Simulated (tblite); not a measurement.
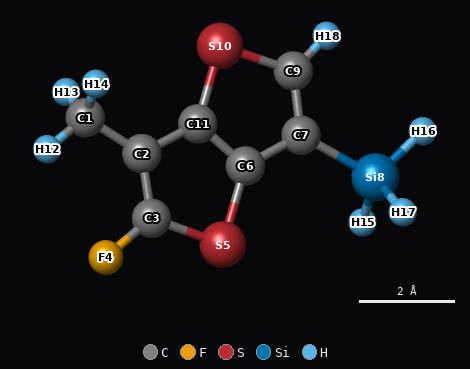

The input geometry (ball-and-stick view, seen at a tilt; atoms are numbered from 1 in the order of the input). Bond lengths as drawn: C–C 1.37 to 1.46 Å, C–F 1.35 Å, C–H 1.08 to 1.11 Å, C–S 1.69 to 1.76 Å, C–Si 1.87 Å and H–Si 1.47 to 1.48 Å.

Run report: C$_{7}$H$_{7}$FS$_{2}$Si, geometry relaxation

C$_{7}$H$_{7}$FS$_{2}$Si, SMILES Cc1c(F)sc2c([SiH3])csc12, computed with GFN2-xTB geometry optimisation, gas phase (tblite 0.8.0).

### Input file
```
{"job": {"xc": "GFN2-xTB", "basis": "xTB", "kind": "relax"}, "charge": 0, "multiplicity": 1}
C     -3.029500     0.300800    -1.014000
C     -1.900300     0.117900    -0.101600
C     -1.920200    -0.079200     1.267700
F     -3.084800    -0.103400     1.944600
S     -0.424300    -0.262900     2.021600
C      0.366200    -0.085900     0.460100
C      1.719000    -0.087700    -0.011800
Si     3.224500    -0.318000     1.077700
C      1.785500     0.093900    -1.366800
S      0.240100     0.281400    -2.101200
C     -0.541500     0.103900    -0.552500
H     -3.995300     0.275600    -0.473400
H     -3.067400    -0.486100    -1.759700
H     -2.964500     1.269600    -1.525300
H      3.171000    -1.629900     1.761400
H      4.451700    -0.271600     0.262400
H      3.302500     0.754200     2.098600
H      2.658600     0.133600    -1.999400
```

The first line tells a small driver script what to run in tblite; the rest is the geometry in Å.

Hardware: 1 CPU thread, shared host.

Command:
```bash
OMP_NUM_THREADS=1 python <driver script> task.json out
```

### Output
```
step      E/eV     max force
  0    -857.04105    2.497
  1    -857.15134    1.276
  2    -857.18392    0.408
  3    -857.20261    0.265
  4    -857.20906    0.219
  5    -857.21342    0.171
  6    -857.21558    0.148
  7    -857.21757    0.131
  8    -857.21877    0.073
  9    -857.21938    0.062
 10    -857.21981    0.055
 11    -857.22028    0.061
 12    -857.22064    0.038
 13    -857.22064    0.038
 14    -857.22076    0.027
 15    -857.22091    0.026
 16    -857.22098    0.032
 17    -857.22117    0.033
 18    -857.22130    0.021
 19    -857.22141    0.024
 20    -857.22153    0.029
 21    -857.22167    0.026
 22    -857.22178    0.025
 23    -857.22186    0.024
 24    -857.22195    0.028
 25    -857.22205    0.035
 26    -857.22216    0.032
 27    -857.22224    0.021
 28    -857.22229    0.023
 29    -857.22233    0.023
 30    -857.22238    0.023
 31    -857.22244    0.027
 32    -857.22250    0.021
 33    -857.22256    0.019
 34    -857.22262    0.019
 35    -857.22266    0.019
 36    -857.22270    0.015
 37    -857.22271    0.010
 38    -857.22272    0.006
 39    -857.22273    0.007
 40    -857.22274    0.010
 41    -857.22275    0.011
 42    -857.22276    0.008
 43    -857.22276    0.009
 44    -857.22277    0.009
 45    -857.22278    0.010
 46    -857.22279    0.008
 47    -857.22279    0.004
```

### Trajectory as extended XYZ (Å, eV, eV/Å), 12 frames, from step=0 to step=47
```
18
Properties=species:S:1:pos:R:3:forces:R:3 step=0 energy=-857.04105
C    -3.0295    0.3008   -1.0140   -1.4400   0.3690  -0.0160
C    -1.9003    0.1179   -0.1016    1.0500  -0.2100   0.6470
C    -1.9202   -0.0792    1.2677   -1.5350   0.3950  -1.9290
F    -3.0848   -0.1034    1.9446    0.3510  -0.0590   0.1720
S    -0.4243   -0.2629    2.0216    1.5370  -0.1000   0.1360
C     0.3662   -0.0859    0.4601    0.8300  -0.0280   0.0010
C     1.7190   -0.0877   -0.0118    0.1610  -0.0620   0.1860
Si    3.2245   -0.3180    1.0777    0.4840  -0.0770   0.4830
C     1.7855    0.0939   -1.3668   -0.1570  -0.0570   0.5900
S     0.2401    0.2814   -2.1012   -0.5830  -0.0020   0.1330
C    -0.5415    0.1039   -0.5525   -0.7580   0.0620  -0.0070
H    -3.9953    0.2756   -0.4734    0.4850   0.0400  -0.1480
H    -3.0674   -0.4861   -1.7597    0.1400  -0.0650  -0.1650
H    -2.9645    1.2696   -1.5253    0.0610  -0.2400   0.0460
H     3.1710   -1.6299    1.7614   -0.0900   0.2400  -0.1510
H     4.4517   -0.2716    0.2624   -0.2300   0.0150   0.0040
H     3.3025    0.7542    2.0986   -0.1200  -0.2020  -0.2420
H     2.6586    0.1336   -1.9994   -0.1870  -0.0190   0.2590
18
Properties=species:S:1:pos:R:3:forces:R:3 step=4 energy=-857.20906
C    -3.0605    0.3059   -1.0210   -0.0310   0.0030  -0.0210
C    -1.8965    0.1174   -0.1188    0.0780  -0.0300   0.1470
C    -1.9441   -0.0694    1.2261    0.1650   0.0060  -0.0310
F    -3.0676   -0.1070    1.9556    0.2180  -0.0210   0.0100
S    -0.3790   -0.2623    2.0008   -0.1310   0.0180  -0.0440
C     0.3927   -0.0855    0.4547    0.0010   0.0040  -0.0020
C     1.7392   -0.0927    0.0042   -0.0060  -0.0040   0.0080
Si    3.2499   -0.3224    1.1000    0.0200  -0.0100  -0.0190
C     1.7710    0.0927   -1.3456   -0.0540   0.0000   0.0340
S     0.2133    0.2799   -2.0871    0.0710  -0.0100   0.0080
C    -0.5444    0.1042   -0.5461   -0.0270   0.0050  -0.0160
H    -3.9931    0.2785   -0.4663   -0.0120   0.0130   0.0280
H    -3.0627   -0.4841   -1.7670   -0.0590  -0.0190  -0.1180
H    -2.9648    1.2630   -1.5276   -0.0730   0.0430  -0.0920
H     3.1639   -1.6216    1.7558   -0.0520  -0.0930   0.0520
H     4.4402   -0.2702    0.2588    0.0330   0.0140  -0.0950
H     3.2940    0.7477    2.0892   -0.0490   0.0810   0.0680
H     2.6398    0.1322   -1.9775   -0.0910   0.0000   0.0820
18
Properties=species:S:1:pos:R:3:forces:R:3 step=8 energy=-857.21877
C    -3.0634    0.3058   -1.0257    0.0060   0.0020  -0.0190
C    -1.8941    0.1170   -0.1224   -0.0150   0.0120  -0.0460
C    -1.9291   -0.0679    1.2215   -0.0130  -0.0030   0.0010
F    -3.0388   -0.1111    1.9643   -0.0170  -0.0110   0.0700
S    -0.3789   -0.2611    1.9987    0.0680   0.0010   0.0140
C     0.3930   -0.0850    0.4554   -0.0140  -0.0010   0.0070
C     1.7397   -0.0942    0.0112   -0.0040  -0.0010   0.0290
Si    3.2560   -0.3245    1.1039   -0.0160  -0.0020   0.0120
C     1.7646    0.0922   -1.3370    0.0530  -0.0030  -0.0110
S     0.2160    0.2787   -2.0865    0.0080   0.0000  -0.0060
C    -0.5432    0.1047   -0.5482    0.0220  -0.0030  -0.0020
H    -3.9929    0.2804   -0.4629    0.0220  -0.0070  -0.0140
H    -3.0721   -0.4814   -1.7800   -0.0400   0.0300   0.0140
H    -2.9769    1.2637   -1.5386   -0.0350  -0.0190  -0.0030
H     3.1553   -1.6303    1.7611   -0.0100   0.0370  -0.0090
H     4.4411   -0.2679    0.2451   -0.0530   0.0020   0.0060
H     3.2851    0.7550    2.0947   -0.0190  -0.0350  -0.0260
H     2.6298    0.1323   -1.9663    0.0580   0.0030  -0.0170
18
Properties=species:S:1:pos:R:3:forces:R:3 step=12 energy=-857.22064
C    -3.0637    0.3066   -1.0280   -0.0170   0.0010   0.0170
C    -1.8939    0.1178   -0.1245    0.0080  -0.0060   0.0300
C    -1.9270   -0.0682    1.2215    0.0060   0.0010  -0.0010
F    -3.0310   -0.1139    1.9758    0.0210   0.0000  -0.0170
S    -0.3730   -0.2600    1.9991   -0.0290   0.0070  -0.0240
C     0.3932   -0.0850    0.4551    0.0210   0.0030  -0.0230
C     1.7398   -0.0941    0.0129    0.0190   0.0000  -0.0240
Si    3.2531   -0.3253    1.1052   -0.0160   0.0000  -0.0040
C     1.7713    0.0914   -1.3355    0.0070   0.0050  -0.0270
S     0.2216    0.2781   -2.0867    0.0200  -0.0020   0.0000
C    -0.5416    0.1045   -0.5495   -0.0100   0.0020  -0.0020
H    -3.9906    0.2795   -0.4633   -0.0230  -0.0010   0.0230
H    -3.0816   -0.4781   -1.7828    0.0040  -0.0180  -0.0030
H    -2.9859    1.2630   -1.5430    0.0050   0.0150   0.0040
H     3.1513   -1.6277    1.7622   -0.0080  -0.0160   0.0160
H     4.4322   -0.2671    0.2422   -0.0100   0.0000  -0.0080
H     3.2792    0.7521    2.0933   -0.0100   0.0120   0.0200
H     2.6378    0.1328   -1.9654    0.0130  -0.0030   0.0250
18
Properties=species:S:1:pos:R:3:forces:R:3 step=17 energy=-857.22117
C    -3.0662    0.3063   -1.0259    0.0090  -0.0010   0.0050
C    -1.8939    0.1176   -0.1244   -0.0010   0.0050  -0.0230
C    -1.9260   -0.0680    1.2208   -0.0010   0.0000   0.0020
F    -3.0295   -0.1139    1.9746    0.0010  -0.0010   0.0020
S    -0.3731   -0.2591    1.9960    0.0320  -0.0010   0.0070
C     0.3950   -0.0845    0.4520   -0.0160   0.0010  -0.0040
C     1.7416   -0.0941    0.0096   -0.0120   0.0010   0.0080
Si    3.2512   -0.3256    1.1065    0.0010  -0.0020   0.0120
C     1.7728    0.0919   -1.3387    0.0090  -0.0040   0.0160
S     0.2231    0.2782   -2.0884    0.0000   0.0030  -0.0160
C    -0.5416    0.1050   -0.5511    0.0110   0.0010  -0.0190
H    -3.9935    0.2793   -0.4597    0.0150  -0.0010  -0.0020
H    -3.0814   -0.4794   -1.7810   -0.0150   0.0090   0.0140
H    -2.9856    1.2635   -1.5406   -0.0150  -0.0100   0.0110
H     3.1496   -1.6292    1.7647   -0.0070   0.0140   0.0000
H     4.4295   -0.2671    0.2410   -0.0150  -0.0010   0.0070
H     3.2768    0.7531    2.0960   -0.0110  -0.0130  -0.0050
H     2.6425    0.1324   -1.9629    0.0150   0.0020  -0.0150
18
Properties=species:S:1:pos:R:3:forces:R:3 step=21 energy=-857.22167
C    -3.0679    0.3057   -1.0222   -0.0020   0.0020  -0.0060
C    -1.8922    0.1179   -0.1267    0.0120  -0.0030   0.0180
C    -1.9228   -0.0679    1.2191    0.0190   0.0000  -0.0080
F    -3.0265   -0.1142    1.9731    0.0170   0.0000  -0.0040
S    -0.3677   -0.2581    1.9926   -0.0170   0.0010  -0.0080
C     0.3947   -0.0835    0.4468    0.0140  -0.0010   0.0010
C     1.7418   -0.0938    0.0075    0.0080   0.0010  -0.0040
Si    3.2477   -0.3261    1.1097   -0.0150   0.0020  -0.0130
C     1.7774    0.0919   -1.3406   -0.0020   0.0010  -0.0040
S     0.2273    0.2787   -2.0937    0.0230  -0.0020   0.0120
C    -0.5407    0.1059   -0.5571   -0.0010  -0.0010   0.0060
H    -3.9937    0.2785   -0.4546    0.0080  -0.0040   0.0180
H    -3.0853   -0.4798   -1.7761   -0.0160  -0.0070  -0.0140
H    -2.9895    1.2628   -1.5356   -0.0150   0.0120  -0.0130
H     3.1453   -1.6283    1.7684   -0.0080  -0.0030   0.0060
H     4.4226   -0.2675    0.2411    0.0070  -0.0010   0.0060
H     3.2706    0.7515    2.0988   -0.0080   0.0020   0.0060
H     2.6504    0.1324   -1.9622   -0.0250   0.0010   0.0010
18
Properties=species:S:1:pos:R:3:forces:R:3 step=25 energy=-857.22205
C    -3.0690    0.3056   -1.0208   -0.0040  -0.0010   0.0000
C    -1.8895    0.1181   -0.1289   -0.0080   0.0040  -0.0270
C    -1.9179   -0.0677    1.2168   -0.0140   0.0020  -0.0070
F    -3.0207   -0.1144    1.9717   -0.0030   0.0000   0.0040
S    -0.3648   -0.2574    1.9897    0.0130  -0.0030   0.0060
C     0.3966   -0.0831    0.4439    0.0000   0.0000   0.0040
C     1.7431   -0.0934    0.0059    0.0040  -0.0010  -0.0040
Si    3.2437   -0.3263    1.1109    0.0250  -0.0030   0.0200
C     1.7802    0.0920   -1.3419   -0.0030   0.0010   0.0030
S     0.2328    0.2790   -2.0959   -0.0340   0.0020  -0.0060
C    -0.5385    0.1062   -0.5605    0.0080   0.0000   0.0010
H    -3.9910    0.2769   -0.4467    0.0060  -0.0010   0.0100
H    -3.0923   -0.4804   -1.7750   -0.0020   0.0110   0.0030
H    -2.9963    1.2638   -1.5345   -0.0050  -0.0120   0.0000
H     3.1399   -1.6275    1.7720   -0.0080  -0.0010  -0.0010
H     4.4193   -0.2681    0.2434    0.0120  -0.0010   0.0100
H     3.2639    0.7503    2.1016   -0.0050   0.0010   0.0000
H     2.6518    0.1327   -1.9633    0.0160   0.0010  -0.0170
18
Properties=species:S:1:pos:R:3:forces:R:3 step=29 energy=-857.22233
C    -3.0708    0.3054   -1.0195    0.0010  -0.0010   0.0050
C    -1.8877    0.1186   -0.1326    0.0040  -0.0020   0.0190
C    -1.9154   -0.0672    1.2135    0.0020  -0.0010   0.0060
F    -3.0165   -0.1144    1.9707   -0.0100   0.0020  -0.0040
S    -0.3619   -0.2571    1.9874   -0.0060   0.0000  -0.0070
C     0.3989   -0.0827    0.4416    0.0020   0.0000  -0.0080
C     1.7457   -0.0933    0.0036    0.0020   0.0010  -0.0070
Si    3.2438   -0.3270    1.1143   -0.0070   0.0020  -0.0090
C     1.7822    0.0925   -1.3443    0.0010   0.0000  -0.0060
S     0.2331    0.2794   -2.0983    0.0140   0.0000  -0.0020
C    -0.5363    0.1066   -0.5628   -0.0060   0.0010  -0.0030
H    -3.9881    0.2754   -0.4380   -0.0040   0.0010  -0.0010
H    -3.0984   -0.4796   -1.7742   -0.0010  -0.0030   0.0020
H    -3.0029    1.2632   -1.5339   -0.0010   0.0010   0.0030
H     3.1340   -1.6277    1.7752   -0.0020  -0.0020  -0.0010
H     4.4197   -0.2689    0.2475    0.0170  -0.0020   0.0160
H     3.2575    0.7501    2.1045    0.0010   0.0020   0.0010
H     2.6544    0.1330   -1.9663   -0.0070   0.0000  -0.0030
18
Properties=species:S:1:pos:R:3:forces:R:3 step=34 energy=-857.22262
C    -3.0727    0.3049   -1.0160   -0.0040   0.0020  -0.0010
C    -1.8859    0.1189   -0.1334   -0.0050   0.0020  -0.0180
C    -1.9134   -0.0672    1.2126    0.0030   0.0010  -0.0070
F    -3.0163   -0.1136    1.9679    0.0160  -0.0010  -0.0020
S    -0.3588   -0.2573    1.9834    0.0040  -0.0010   0.0070
C     0.4013   -0.0823    0.4369   -0.0050   0.0000   0.0050
C     1.7486   -0.0930   -0.0011   -0.0050   0.0000   0.0030
Si    3.2426   -0.3270    1.1154    0.0030  -0.0010   0.0040
C     1.7847    0.0930   -1.3490   -0.0020  -0.0010   0.0040
S     0.2357    0.2802   -2.1021   -0.0170   0.0010  -0.0010
C    -0.5351    0.1074   -0.5664    0.0030  -0.0010  -0.0010
H    -3.9869    0.2741   -0.4296   -0.0060  -0.0010  -0.0040
H    -3.1046   -0.4794   -1.7714    0.0060  -0.0060   0.0090
H    -3.0098    1.2626   -1.5313    0.0070   0.0040   0.0080
H     3.1266   -1.6276    1.7771   -0.0010   0.0080  -0.0080
H     4.4287   -0.2710    0.2612   -0.0040  -0.0010   0.0150
H     3.2512    0.7501    2.1069   -0.0010  -0.0060  -0.0100
H     2.6552    0.1335   -1.9727    0.0060   0.0000  -0.0030
18
Properties=species:S:1:pos:R:3:forces:R:3 step=38 energy=-857.22272
C    -3.0740    0.3049   -1.0150    0.0030   0.0000   0.0000
C    -1.8855    0.1191   -0.1348    0.0020  -0.0010   0.0050
C    -1.9117   -0.0670    1.2111    0.0030   0.0000   0.0020
F    -3.0141   -0.1134    1.9667    0.0040  -0.0010   0.0050
S    -0.3574   -0.2574    1.9825    0.0010   0.0010  -0.0030
C     0.4017   -0.0821    0.4356    0.0010   0.0000  -0.0020
C     1.7489   -0.0927   -0.0028    0.0000   0.0000  -0.0020
Si    3.2417   -0.3269    1.1157   -0.0030   0.0000   0.0000
C     1.7852    0.0931   -1.3506   -0.0030   0.0010  -0.0020
S     0.2354    0.2806   -2.1035    0.0010   0.0000  -0.0010
C    -0.5347    0.1075   -0.5678   -0.0010   0.0000  -0.0010
H    -3.9876    0.2735   -0.4275    0.0020   0.0010  -0.0040
H    -3.1057   -0.4805   -1.7691    0.0010   0.0010  -0.0020
H    -3.0110    1.2632   -1.5291    0.0000  -0.0010  -0.0010
H     3.1238   -1.6268    1.7768   -0.0040  -0.0050   0.0000
H     4.4317   -0.2720    0.2683    0.0020   0.0000   0.0000
H     3.2489    0.7496    2.1066   -0.0030   0.0050   0.0010
H     2.6558    0.1337   -1.9748   -0.0040   0.0000   0.0050
18
Properties=species:S:1:pos:R:3:forces:R:3 step=42 energy=-857.22276
C    -3.0736    0.3048   -1.0147   -0.0030   0.0000  -0.0020
C    -1.8851    0.1191   -0.1346   -0.0030   0.0000  -0.0020
C    -1.9105   -0.0670    1.2112   -0.0030   0.0000   0.0040
F    -3.0121   -0.1137    1.9680   -0.0020  -0.0010   0.0050
S    -0.3563   -0.2573    1.9818    0.0070   0.0000   0.0030
C     0.4019   -0.0820    0.4346    0.0000   0.0000   0.0010
C     1.7489   -0.0926   -0.0037    0.0010   0.0000   0.0000
Si    3.2409   -0.3269    1.1161    0.0000   0.0000   0.0010
C     1.7845    0.0933   -1.3515    0.0040   0.0000   0.0010
S     0.2349    0.2806   -2.1044   -0.0010   0.0000   0.0010
C    -0.5347    0.1075   -0.5685    0.0010   0.0000   0.0020
H    -3.9874    0.2735   -0.4277   -0.0010   0.0000   0.0020
H    -3.1058   -0.4805   -1.7688    0.0040   0.0000  -0.0030
H    -3.0112    1.2631   -1.5288    0.0040   0.0010  -0.0030
H     3.1216   -1.6277    1.7763   -0.0030   0.0030  -0.0020
H     4.4330   -0.2724    0.2710   -0.0040   0.0000   0.0010
H     3.2471    0.7506    2.1065   -0.0030  -0.0020  -0.0030
H     2.6553    0.1337   -1.9747    0.0040   0.0010  -0.0060
18
Properties=species:S:1:pos:R:3:forces:R:3 step=47 energy=-857.22279
C    -3.0734    0.3048   -1.0146    0.0030   0.0000   0.0020
C    -1.8853    0.1189   -0.1337    0.0030   0.0000   0.0010
C    -1.9096   -0.0672    1.2124    0.0000   0.0000  -0.0020
F    -3.0101   -0.1143    1.9708    0.0000   0.0000  -0.0020
S    -0.3543   -0.2571    1.9817   -0.0040   0.0000   0.0000
C     0.4024   -0.0819    0.4339    0.0020   0.0000   0.0020
C     1.7493   -0.0923   -0.0049    0.0000   0.0000  -0.0020
Si    3.2397   -0.3269    1.1166   -0.0020   0.0010  -0.0030
C     1.7847    0.0935   -1.3526   -0.0010   0.0000  -0.0020
S     0.2344    0.2805   -2.1048    0.0010   0.0000   0.0010
C    -0.5350    0.1075   -0.5685    0.0020  -0.0010   0.0010
H    -3.9876    0.2736   -0.4280    0.0010   0.0000  -0.0030
H    -3.1045   -0.4803   -1.7692    0.0010   0.0010   0.0030
H    -3.0100    1.2629   -1.5291    0.0010  -0.0010   0.0020
H     3.1180   -1.6279    1.7753   -0.0020   0.0000   0.0030
H     4.4331   -0.2728    0.2740    0.0010   0.0000  -0.0030
H     3.2439    0.7514    2.1057   -0.0020   0.0000   0.0030
H     2.6555    0.1341   -1.9764   -0.0030   0.0010  -0.0020
```

### Results in brief

```json
{"quantity": "outcome", "value": "converged"}
{"quantity": "total energy", "value": "−857.2228 eV"}
{"quantity": "wall time", "value": "0.8 s"}
{"quantity": "peak memory", "value": "0.9 GiB"}
```

Hardware: one thread of Arm Neoverse N1. The machine was shared with other jobs.
